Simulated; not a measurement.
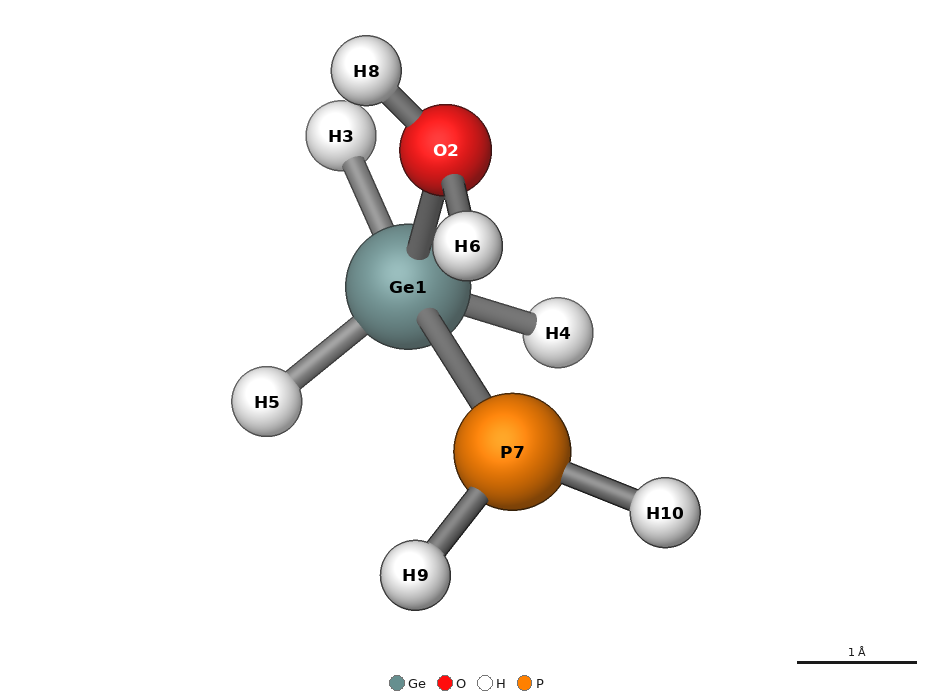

The view is orthographic, and the bar gives the scale. The geometry was computed by a saddle-point search with PBE0-D4/def2-TZVP.

Give an XYZ file in the frame of the picture: x to the right, y up, z towards the viewer, origin at the mean of the atomic positions.

```xyz
10
GeH7OP
Ge  -0.31   0.25  -1.16
O    0.01   1.40   0.40
H   -0.87   1.52  -1.88
H    0.96  -0.14  -1.93
H   -1.50  -0.72  -1.11
H    0.19   0.59   1.18
P    0.57  -1.14   1.06
H   -0.66   2.07   0.59
H   -0.25  -2.18   1.54
H    1.86  -1.65   1.30
```

The run behind this (10 atoms in its input) took 19 s (wall time) on 4 threads of Arm Neoverse V2. The host was shared, and the program was a development build.
